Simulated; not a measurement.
# Offsets and T(E) for CdSe/CdS

Is the second crystal in CdSe/CdS a barrier for electrons, for holes, or both? The lead is CdSe wurtzite(0001) and the layer set into it CdS wurtzite(0001), on a common net of side 4.295 Å (-2.2 % and +2.3 % against typed lattice constants near PBE's). Layer spacings come from each crystal relaxed along the normal on that net, and the joins take bond lengths estimated from both crystals. The first steps treat the bulk crystals alone. r2SCAN has lattice constants of its own, so the true strain differs.

Method: r2SCAN DFT, plane waves, PAW files, in the first sound run; inputs show where later runs differ.

## 1. Set-up

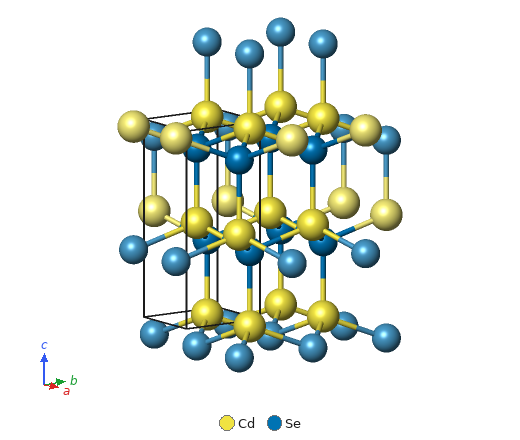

The cell as given, slightly off an axis (cadmium yellow, selenium blue). 2×2×1 cells are drawn. Some periodic images of atoms are drawn too.

## 2. Relaxing along the normal, strain -0.0216, crystal CdSe wurtzite(0001)

The crystal is held to the common net and relaxed along the normal.

The input, input.yaml:

```yaml
crystal:
  lattice:
    - [4.295, 0.0, 0.0]
    - [-2.1475, 3.7195791093, 0.0]
    - [0.0, 0.0, 7.2786116173]
  atoms:
    - { symbol: Cd, position: [0.3333333333, 0.6666666667, 0.0] }
    - { symbol: Se, position: [0.3333333333, 0.6666666667, 0.377] }
    - { symbol: Cd, position: [0.6666666667, 0.3333333333, 0.5] }
    - { symbol: Se, position: [0.6666666667, 0.3333333333, 0.877] }
kpoints:
  mp_grid: { grid: [6, 6, 4] }
scf:
  occupations: { method: fixed }
  max_iter: 120
hamiltonian:
  xc: r2scan
output: {}
relax:
  f_tol: 0.01
  max_steps: 40
  cell: { fix: [a, b, angles] }
```

Launch:

```bash
> dft run input.yaml --threads 8 --pin off --max-ram 16384MiB --backend cpu --events-out ev --progress --plain --runs-dir out
```

Numbers of over 12 decimals in the logs are rounded to 6 here.

Log:

```text
Engine: dft, aarch64-unknown-linux-gnu
Pseudopotentials: kind: paw
Pseudopotential: Cd, paw, valence charge 20, recommended cutoff 500 eV (meta_gga), Cd.paw
Pseudopotential: Se, paw, valence charge 16, recommended cutoff 500 eV (meta_gga), Se.paw
Functional definition: r2SCAN
  parameter k0 = 0.174
  parameter k1 = 0.065
  parameter a1 = 4.9479
  exchange = r2scan_x(k0 = k0, k1 = k1, a1 = a1)
  correlation = r2scan_c
Crystal: 4 atoms, lattice volume = 116.280 Å³
Basis set: ecut = 500 eV, 2961 PW (Γ), exchange–correlation on 128×128×216 points (64 copies of the dense FFT grid, shifted against one another)
Bands: 44, of which v1, the nominal top of the filled ones, is band 36 counted from 1 (35 counted from 0)
Symmetry: 12 space group operations
Space group: P63mc (ITA 186), of the structure as read, at distance tolerance 4.9e-5 Å
k-points: 21 of 144 (time reversal used)
Non-local potential: Cd, projectors of the file, l = 0: 3, l = 1: 2, l = 2: 2, l = 3: 1
Non-local potential: Se, projectors of the file, l = 0: 2, l = 1: 2, l = 2: 3, l = 3: 1
PAW form: soft (Blöchl's): semilocal exchange-correlation on the pseudo side does not see the compensation charge
PAW frozen core: Cd, regenerated for the run's functional (the file was generated under x = pbe(κ = 0.804, μ = 0.219515), c = pbe(β = 0.066725))
PAW frozen core: Se, regenerated for the run's functional (the file was generated under x = pbe(κ = 0.804, μ = 0.219515), c = pbe(β = 0.066725))
PAW one-centre angular grid: Cd, 590 points (default); XC on 160 Gauss nodes
PAW one-centre angular grid: Se, 590 points (default); XC on 160 Gauss nodes
Initial density: superposition of atomic densities (neutral atoms: chi_scale 0, normalization atom), corrected by the library's trained network
Initial wavefunctions: pseudopotential atomic-orbital guess
Functional: x = r2scan, c = r2scan; τ floored in thin density (d = 2e-4 eV/Å³)
SCF iter   1: F=—  HF=-27495.620257 eV  |F-HF|=—  |Δ(HF+E_count)|=         —  Δρ=5.21e-3  dr2=2.02e-2  dr2_τ=3.01e-2  ethr=1.77e-3  ⟨swp⟩=4.9  Hψ=2825  notcnv=0  defer=122
preconditioner: auto → Resta (q_TF=auto, 2.519 Å⁻¹)  ε∞=3.6  [insulator: Δε(μ)=1.052 eV  Ē_g=12.709 eV  n_scr=34 (ndim 8)  ℏωp=20.7 eV  f_vac=0.212  ε∞_Penn≈3.6]
SCF iter   2: F=—  HF=-27495.634524 eV  |F-HF|=—  |Δ(HF+E_count)|=   1.43e-2  Δρ=2.88e-3  dr2=5.21e-3  dr2_τ=9.83e-4  ethr=2.80e-5  ⟨swp⟩=2.5  Hψ=1738  notcnv=0  defer=125
SCF iter   3: F=—  HF=-27495.636528 eV  |F-HF|=—  |Δ(HF+E_count)|=   2.00e-3  Δρ=9.08e-4  dr2=7.93e-4  dr2_τ=6.02e-5  ethr=7.24e-6  ⟨swp⟩=2.5  Hψ=1284  notcnv=0  defer=104
automatic band count: iteration 3 solves 43 bands in place of 44: the levels show a gap, and the empty bands left out lie too high to hold charge; the band table lists the bands solved (type scf.n_extra_bands for more)
SCF iter   4: F=—  HF=-27495.636829 eV  |F-HF|=—  |Δ(HF+E_count)|=   3.01e-4  Δρ=1.89e-4  dr2=4.27e-5  dr2_τ=2.57e-6  ethr=1.10e-6  ⟨swp⟩=2.5  Hψ=1464  notcnv=0  defer=104
SCF iter   5: F=—  HF=-27495.636902 eV  |F-HF|=—  |Δ(HF+E_count)|=   7.32e-5  Δρ=6.63e-5  dr2=7.11e-6  dr2_τ=1.59e-7  ethr=5.93e-8  ⟨swp⟩=2.4  Hψ=1395  notcnv=0  defer=45
SCF iter   6: F=—  HF=-27495.636905 eV  |F-HF|=—  |Δ(HF+E_count)|=   2.95e-6  Δρ=1.80e-5  dr2=3.35e-7  dr2_τ=1.08e-8  ethr=9.87e-9  ⟨swp⟩=2.0  Hψ=1236  notcnv=0  defer=57
SCF iter   7: F=-27495.636905 eV  HF=-27495.636905 eV  |F-HF|=1.30e-8  |Δ(HF+E_count)|=   2.15e-7  Δρ=4.32e-6  dr2=2.00e-8  dr2_τ=9.86e-10  ethr=1.39e-10  ⟨swp⟩=4.0  Hψ=3070  notcnv=0
SCF 1 converged in 7 iterations: F = -27495.636905 eV  dr2 = 2.00e-8
  greatest PAW one-centre occupation: 1.001 electrons in one spin orbital (limit 2), on the Cd atom at site 0 (counted from 0), in its partial waves of l = 1
relax step   1: F+E_penalty+E_count = -27495.63690498 eV  Δ(F+E_penalty+E_count) = +0.000e0 eV  max|allowed force component| = 2.422e-1 eV/Å  Δτ_max = 0.0000 Å  P = -0.198 GPa  Ω = 116.280 Å³  fix = [a, b, alpha, beta, gamma]  reactions: a +0.881, b +0.881 GPa  (7 SCF iters, dr2 threshold 1.00e-7 eV, accepted)
Crystal: 4 atoms, lattice volume = 113.107 Å³
Basis set: ecut = 500 eV, 2875 PW (Γ), exchange–correlation on 128×128×216 points (64 copies of the dense FFT grid, shifted against one another)
Initial density: handed on by an earlier stage of this run
Initial wavefunctions: those handed on with the density
iter 1 solved again at ethr=1.80e-5 eV; its pass at ethr=3.10e-3 eV (dr2=1.30e-2 eV) is discarded
SCF iter   1: F=—  HF=-27495.507241 eV  |F-HF|=—  |Δ(HF+E_count)|=         —  Δρ=3.48e-3  dr2=1.34e-2  dr2_τ=2.06e-1  ethr=1.80e-5  ⟨swp⟩=1.2  Hψ=3466  notcnv=0  defer=62
automatic band count: iteration 1 solves 41 bands in place of 44: the levels show a gap, and the empty bands left out lie too high to hold charge; the band table lists the bands solved (type scf.n_extra_bands for more)
preconditioner: auto → Resta (q_TF=auto, 2.530 Å⁻¹)  ε∞=4.2  [insulator: Δε(μ)=1.057 eV  Ē_g=11.718 eV  n_scr=34 (ndim 8)  ℏωp=20.9 eV  f_vac=0.201  ε∞_Penn≈4.2]
SCF iter   2: F=—  HF=-27495.660803 eV  |F-HF|=—  |Δ(HF+E_count)|=   1.54e-1  Δρ=1.46e-3  dr2=1.68e-3  dr2_τ=1.66e-4  ethr=1.80e-5  ⟨swp⟩=3.0  Hψ=1731  notcnv=0  defer=63
SCF iter   3: F=—  HF=-27495.660736 eV  |F-HF|=—  |Δ(HF+E_count)|=   6.68e-5  Δρ=5.36e-4  dr2=2.03e-4  dr2_τ=2.42e-5  ethr=2.33e-6  ⟨swp⟩=3.0  Hψ=1639  notcnv=0  defer=62
SCF iter   4: F=—  HF=-27495.660852 eV  |F-HF|=—  |Δ(HF+E_count)|=   1.16e-4  Δρ=1.78e-4  dr2=3.82e-5  dr2_τ=9.75e-7  ethr=2.82e-7  ⟨swp⟩=2.0  Hψ=1468  notcnv=0  defer=62
SCF iter   5: F=—  HF=-27495.660865 eV  |F-HF|=—  |Δ(HF+E_count)|=   1.27e-5  Δρ=4.99e-5  dr2=3.80e-6  dr2_τ=1.66e-7  ethr=5.31e-8  ⟨swp⟩=2.0  Hψ=1219  notcnv=0  defer=62
SCF iter   6: F=—  HF=-27495.660866 eV  |F-HF|=—  |Δ(HF+E_count)|=   1.11e-6  Δρ=2.09e-5  dr2=5.30e-7  dr2_τ=1.80e-8  ethr=5.28e-9  ⟨swp⟩=2.0  Hψ=1429  notcnv=0  defer=62
SCF iter   7: F=-27495.660866 eV  HF=-27495.660866 eV  |F-HF|=7.52e-9  |Δ(HF+E_count)|=   3.94e-7  Δρ=9.47e-6  dr2=9.59e-8  dr2_τ=6.59e-9  ethr=5.56e-10  ⟨swp⟩=4.0  Hψ=3016  notcnv=0
SCF 2 converged in 7 iterations: F = -27495.660866 eV  dr2 = 9.59e-8
relax step   2: F+E_penalty+E_count = -27495.66086607 eV  Δ(F+E_penalty+E_count) = -2.396e-2 eV  max|allowed force component| = 8.348e-2 eV/Å  Δτ_max = 0.0218 Å  P = +1.102 GPa  Ω = 113.107 Å³  energy of the carried Pulay correction = +7.556e-4 eV  fix = [a, b, alpha, beta, gamma]  reactions: a +1.068, b +1.068 GPa  (7 SCF iters, dr2 threshold 4.00e-7 eV, accepted)
Crystal: 4 atoms, lattice volume = 114.303 Å³
Basis set: ecut = 500 eV, 2925 PW (Γ), exchange–correlation on 128×128×216 points (64 copies of the dense FFT grid, shifted against one another)
iter 1 solved again at ethr=1.41e-6 eV; its pass at ethr=3.10e-3 eV (dr2=1.01e-3 eV) is discarded
SCF iter   1: F=—  HF=-27495.652171 eV  |F-HF|=—  |Δ(HF+E_count)|=         —  Δρ=8.71e-4  dr2=9.99e-4  dr2_τ=1.32e-2  ethr=1.41e-6  ⟨swp⟩=1.5  Hψ=3378  notcnv=0  defer=60
automatic band count: iteration 1 solves 41 bands in place of 44: the levels show a gap, and the empty bands left out lie too high to hold charge; the band table lists the bands solved (type scf.n_extra_bands for more)
preconditioner: auto → Resta (q_TF=auto, 2.526 Å⁻¹)  ε∞=4.2  [insulator: Δε(μ)=1.105 eV  Ē_g=11.647 eV  n_scr=34 (ndim 8)  ℏωp=20.8 eV  f_vac=0.207  ε∞_Penn≈4.2]
SCF iter   2: F=—  HF=-27495.664440 eV  |F-HF|=—  |Δ(HF+E_count)|=   1.23e-2  Δρ=3.57e-4  dr2=1.37e-4  dr2_τ=1.45e-5  ethr=1.39e-6  ⟨swp⟩=3.0  Hψ=1718  notcnv=0  defer=62
SCF iter   3: F=—  HF=-27495.664428 eV  |F-HF|=—  |Δ(HF+E_count)|=   1.17e-5  Δρ=1.77e-4  dr2=3.33e-5  dr2_τ=1.89e-6  ethr=1.90e-7  ⟨swp⟩=2.7  Hψ=1653  notcnv=0  defer=60
SCF iter   4: F=—  HF=-27495.664435 eV  |F-HF|=—  |Δ(HF+E_count)|=   6.96e-6  Δρ=8.16e-5  dr2=1.02e-5  dr2_τ=1.69e-7  ethr=4.62e-8  ⟨swp⟩=2.3  Hψ=1448  notcnv=0  defer=62
SCF iter   5: F=—  HF=-27495.664434 eV  |F-HF|=—  |Δ(HF+E_count)|=   8.10e-7  Δρ=2.39e-5  dr2=1.07e-6  dr2_τ=1.86e-8  ethr=1.42e-8  ⟨swp⟩=2.0  Hψ=1428  notcnv=0  defer=63
SCF iter   6: F=-27495.664434 eV  HF=-27495.664434 eV  |F-HF|=1.12e-8  |Δ(HF+E_count)|=   9.38e-8  Δρ=9.90e-6  dr2=1.03e-7  dr2_τ=1.68e-9  ethr=5.56e-10  ⟨swp⟩=4.0  Hψ=2851  notcnv=0
SCF 3 converged in 6 iterations: F = -27495.664434 eV  dr2 = 1.03e-7
relax step   3: F+E_penalty+E_count = -27495.66443443 eV  Δ(F+E_penalty+E_count) = -3.568e-3 eV  max|allowed force component| = 2.033e-2 eV/Å  Δτ_max = 0.0030 Å  P = +0.519 GPa  Ω = 114.303 Å³  energy of the carried Pulay correction = +4.683e-4 eV  fix = [a, b, alpha, beta, gamma]  reactions: a +0.878, b +0.878 GPa  (6 SCF iters, dr2 threshold 4.00e-7 eV, accepted)
[...]
relax step   4: F+E_penalty+E_count = -27495.66461902 eV  Δ(F+E_penalty+E_count) = -1.846e-4 eV  max|allowed force component| = 3.378e-4 eV/Å  Δτ_max = 0.0014 Å  P = +0.585 GPa  Ω = 114.155 Å³  energy of the carried Pulay correction = +5.037e-4 eV  fix = [a, b, alpha, beta, gamma]  reactions: a +0.879, b +0.879 GPa  (5 SCF iters, dr2 threshold 9.95e-8 eV, accepted)
Initial wavefunctions: pseudopotential atomic-orbital guess (no wavefunctions were taken with the density)
iter 1 solved again at ethr=4.63e-8 eV; its pass at ethr=3.10e-3 eV (dr2=3.33e-5 eV) is discarded
SCF iter   1: F=—  HF=-27495.664191 eV  |F-HF|=—  |Δ(HF+E_count)|=         —  Δρ=2.97e-5  dr2=1.34e-7  dr2_τ=2.03e-6  ethr=4.63e-8  ⟨swp⟩=3.0  Hψ=4981  notcnv=0  defer=125
preconditioner: auto → Resta (q_TF=auto, 2.527 Å⁻¹)  ε∞=3.7  [insulator: Δε(μ)=1.086 eV  Ē_g=12.745 eV  n_scr=34 (ndim 8)  ℏωp=20.9 eV  f_vac=0.206  ε∞_Penn≈3.7]
SCF iter   2: F=—  HF=-27495.664179 eV  |F-HF|=—  |Δ(HF+E_count)|=   1.16e-5  Δρ=1.53e-5  dr2=3.79e-8  dr2_τ=4.26e-8  ethr=1.85e-10  ⟨swp⟩=2.0  Hψ=1617  notcnv=0  defer=112
SCF iter   3: F=—  HF=-27495.664179 eV  |F-HF|=—  |Δ(HF+E_count)|=   8.94e-8  Δρ=1.43e-6  dr2=1.37e-9  dr2_τ=4.26e-10  ethr=5.27e-11  ⟨swp⟩=2.0  Hψ=1489  notcnv=0  defer=112
SCF iter   4: F=—  HF=-27495.664179 eV  |F-HF|=—  |Δ(HF+E_count)|=  8.88e-10  Δρ=3.76e-7  dr2=2.49e-10  dr2_τ=6.81e-12  ethr=1.91e-12  ⟨swp⟩=2.0  Hψ=1575  notcnv=0  defer=112
SCF iter   5: F=-27495.664179 eV  HF=-27495.664179 eV  |F-HF|=0.00e0  |Δ(HF+E_count)|=  1.60e-10  Δρ=1.47e-7  dr2=1.84e-11  dr2_τ=5.59e-12  ethr=1.00e-12  ⟨swp⟩=2.4  Hψ=3069  notcnv=0
SCF 5 converged in 5 iterations: F = -27495.664179 eV  dr2 = 1.84e-11
  greatest PAW one-centre occupation: 1.001 electrons in one spin orbital (limit 2), on the Cd atom at site 2 (counted from 0), in its partial waves of l = 1
relax step   5: F+E_penalty+E_count = -27495.66417910 eV  Δ(F+E_penalty+E_count) = +4.399e-4 eV  max|allowed force component| = 3.056e-4 eV/Å  Δτ_max = 0.0000 Å  P = +0.581 GPa  Ω = 114.155 Å³  fix = [a, b, alpha, beta, gamma]  reactions: a +0.877, b +0.877 GPa  stress off target by 1.18e-2 GPa on what of the cell is left free  SCF on the basis re-selected at this cell (its energy is not comparable with the rows above)  (5 SCF iters)
basis re-selected at this cell: Δ(F+E_penalty+E_count) = +4.399e-4 eV, ΔP = -0.004 GPa vs the last step (what re-selecting the basis moved, of the pressure what is left beyond the Pulay correction that the steps carried, after the strain that the cell walked since its last selection, with what the two solves' SCF thresholds leave and, on support functions, any second-order correction that the steps lacked; it is no m [...]
SCF converged after 5 iterations
Free energy (F): -27495.664179 eV
Harris-Foulkes:  -27495.664179 eV  (|F-HF|=0.00e0)
Internal energy: -27495.664179 eV  (E = F + TS)
E sigma→0 (E₀):  -27495.664179 eV
Fermi energy:    7.004374 eV
--- Per-component energies (eV) ---
  E_band       = -1868.064153
  E_kinetic    = 1248.818139
  E_local      = -12845.370635  (includes V_loc(G=0)·N_el)
  E_nonlocal   = -1121.411971
  E_hartree    = 6108.777478
  E_xc         = -533.393625
  E_vxc        = -703.466393  (∫ρ·V_xc dr)
  E_paw        = -12062.718247  (= ΣΔE_a)
  E_vpaw       = -709.229095  (= ΣTr[D̂ρ^β])
  E_aug_tail   = -0.000413  (compensation charges beyond the density's cutoff)
  E_vtau       = 45.041054  (kinetic-family band-sum trace: ∫τ·v_τ [+ j·A + Jᵃ·Aᵃ] dr)
  E_ewald      = -8285.705822
  E_core_change = -4.659082  (= ΣΔE_core)
  E_smearing   = -0.000000  (= −TS)
  E_closure    = -0.000000  (closes the sum)
  Σ components = -27495.664179   (vs F -27495.664179, Δ=0.00e0)
--- Forces (eV/Å), atoms counted from 1 ---
  atom   1  Cd     0.00000000    -0.00000000    -0.00030747
  atom   2  Se    -0.00000000    -0.00000000     0.00030379
  atom   3  Cd     0.00000000     0.00000000    -0.00030747
  atom   4  Se     0.00000000     0.00000000     0.00030379
  max |Σ_I F_I| component: 7.37e-6 eV/Å
--- Stress (GPa, compression-positive) ---
        0.877187       0.000000       0.000000
        0.000000       0.877187       0.000000
        0.000000       0.000000      -0.011846
  P = ⅓ Tr σ = 0.5808 GPa (5.808 kbar)
--- Relaxed structure (4 steps of the walk, 4 accepted, 1 SCFs on fresh bases) ---
  F+E_penalty+E_count = -27495.66417910 eV   max|allowed force component| = 3.056e-4 eV/Å   (the final SCF, on the basis selected at the relaxed cell)
  cell:  # Å, volume = 114.1552 Å³
    - [4.295000, 0, 0.0]
    - [-2.147500, 3.719579, 0.0]
    - [0.0, 0.0, 7.145598]
  atoms:
    - { symbol: Cd, position: [0.333333, 0.666667, 0.00276623] }
    - { symbol: Se, position: [0.333333, 0.666667, 0.374234] }
    - { symbol: Cd, position: [0.666667, 0.333333, 0.502766] }
    - { symbol: Se, position: [0.666667, 0.333333, 0.874234] }
```

The job ended after 11 s (8 threads of Arm Neoverse V2, shared host; peak memory 0.74 GiB; 77 s of CPU time).

Relaxation path:

```
step  energy less that of the first step (eV)  largest force component (eV/Å)  pressure (GPa)  volume (Å³)
   1                                   0.0000                          0.2422           -0.20       116.28
   2                                  -0.0240                          0.0835            1.10       113.11
   3                                  -0.0275                          0.0203            0.52       114.30
   4                                  -0.0277                          0.0003            0.58       114.16
  5*                                  -0.0273                          0.0003            0.58       114.16
```

Relaxation steps marked * repeat the geometry before them on a plane-wave basis chosen anew for their cell, so energy and pressure can jump there.

Forces are held to the 12 operations that the run works with; a distortion that breaks them can't arise in this run.

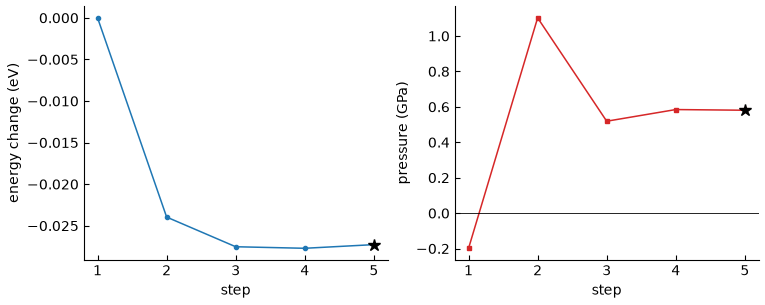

Energy and pressure along the relaxation. Stars mark steps on a basis chosen anew.

```csv
"conventional cell, symmetrised",before,after,change
a (Å),4.295,4.295,+0.0 %
b (Å),4.295,4.295,+0.0 %
c (Å),7.279,7.146,-1.8 %
volume (Å³/atom),29.07,28.54,-1.8 %
```

The atoms that moved most (Å, as changes of fractional coordinates times the final cell):

```
atom     dx     dy      dz  length
 Cd1  0.000  0.000   0.020   0.020
 Se2  0.000  0.000  -0.020   0.020
 Se4  0.000  0.000  -0.020   0.020
 Cd3  0.000  0.000   0.020   0.020
```

Final coordinates:

```xyz
4
Lattice="4.2950 0.0000 0.0000 -2.1475 3.7196 0.0000 0.0000 0.0000 7.1456" Properties=species:S:1:pos:R:3 pbc="T T T"
Cd    0.0000    2.4797    0.0198
Se    0.0000    2.4797    2.6741
Cd    2.1475    1.2399    3.5926
Se    2.1475    1.2399    6.2469
```

Numbers from this step:

```
free energy  : -27495.6642 eV
Fermi energy : 7.004 eV
pressure     : 0.5808 GPa
```

The relaxation ends with a largest force component of 3.1e-4 eV/Å.

## 3. The bulk crystal and its band edges, strain -0.0216, crystal CdSe wurtzite(0001)

The band edges of this cell are searched, off the mesh as well.

The input, input.yaml:

```yaml
crystal:
  lattice:
    - [4.295, 0.0, 0.0]
    - [-2.1475, 3.7195791093, 0.0]
    - [0.0, 0.0, 7.1455978392]
  atoms:
    - { symbol: Cd, position: [0.3333333333, 0.6666666667, 0.002766233] }
    - { symbol: Se, position: [0.3333333333, 0.6666666667, 0.374233767] }
    - { symbol: Cd, position: [0.6666666667, 0.3333333333, 0.502766233] }
    - { symbol: Se, position: [0.6666666667, 0.3333333333, 0.874233767] }
kpoints:
  mp_grid: { grid: [8, 8, 4] }
  band_path: { path: [VBM, CBM], npoints: 24 }
scf:
  occupations: { method: fixed }
  max_iter: 120
hamiltonian:
  xc: r2scan
output:
  eigenvalues: true
checkpoint:
  write: CdSe.run
  compress: false
  write_wavefunctions: false
```

Log:

```text
[...]
Crystal: 4 atoms, lattice volume = 114.155 Å³
Basis set: ecut = 500 eV, 2901 PW (Γ), exchange–correlation on 128×128×216 points (64 copies of the dense FFT grid, shifted against one another)
Bands: 44, of which v1, the nominal top of the filled ones, is band 36 counted from 1 (35 counted from 0)
Symmetry: 12 space group operations
[...]
k-points: 30 of 256 (time reversal used)
[...]
SCF iter   1: F=—  HF=-27495.649340 eV  |F-HF|=—  |Δ(HF+E_count)|=         —  Δρ=5.24e-3  dr2=1.97e-2  dr2_τ=3.04e-2  ethr=1.77e-3  ⟨swp⟩=4.9  Hψ=4029  notcnv=0  defer=179
[...]
SCF iter   7: F=-27495.666974 eV  HF=-27495.666974 eV  |F-HF|=1.27e-8  |Δ(HF+E_count)|=   1.96e-7  Δρ=4.18e-6  dr2=1.89e-8  dr2_τ=8.70e-10  ethr=1.39e-10  ⟨swp⟩=9.0  Hψ=5056  notcnv=0
SCF 1 converged in 7 iterations: F = -27495.666974 eV  dr2 = 1.89e-8
[...]
NSCF: frozen V_eff on 28 k-points
[...]
SCF converged after 7 iterations
Free energy (F): -27495.666974 eV
[...]
Internal energy: -27495.666974 eV  (E = F + TS)
E sigma→0 (E₀):  -27495.666974 eV
Fermi energy:    7.003133 eV
[...]
--- Band table (eV; the first three rows and the last of 30) ---
  k-point 0: bands = [... 32 lower, 6.2777, 6.8715, 7.0031, 7.0031, 8.0900, 9.7861, 13.4605, 13.4605, ... 4 higher]
  k-point 1: bands = [... 32 lower, 6.3766, 6.3766, 6.8887, 6.8887, 9.0658, 9.8564, 13.1273, 13.5471, ... 4 higher]
  k-point 2: bands = [... 32 lower, 6.6250, 6.6250, 6.6250, 6.6250, 9.8399, 9.8399, 13.2093, 13.2093, ... 4 higher]
  k-point 29: bands = [... 32 lower, 4.7064, 4.7064, 5.7853, 5.7853, 11.0350, 11.0350, 13.0163, 13.0163, ... 4 higher]
```

Elapsed: 8.8 s, on 8 threads; peak memory 0.75 GiB; 61 s of CPU time.

This step gave:

```
free energy         : -27495.6670 eV
Fermi energy        : 7.003 eV
gap on the k-mesh   : 1.087 eV
gap on path         : 1.087 eV, by band count; negative where bands overlap
edge places on path : 0, 0 1/A along the path
```

Levels at VBM (eV): -7.83, -7.83, -7.77, -7.77, -7.52, -4.40, -0.73, -0.73, -0.13, 0.00, 0.00, 1.09, 2.78, 6.46, 6.46, 6.51, 7.61, 7.61, 7.93.

The searched edges give 1.09 eV, as on the mesh.

(Part 1 of 4 ends here.)

[Logs are printed without paths, hosts, clocks, repeated set-up lines and the standing remarks that a program may print on its own settings, such as how far it seeks lower states.]

[Hosts, paths, dates, database ids (printed as entryN), source tags and the programs' standing remarks are cut or masked in the printed files.]
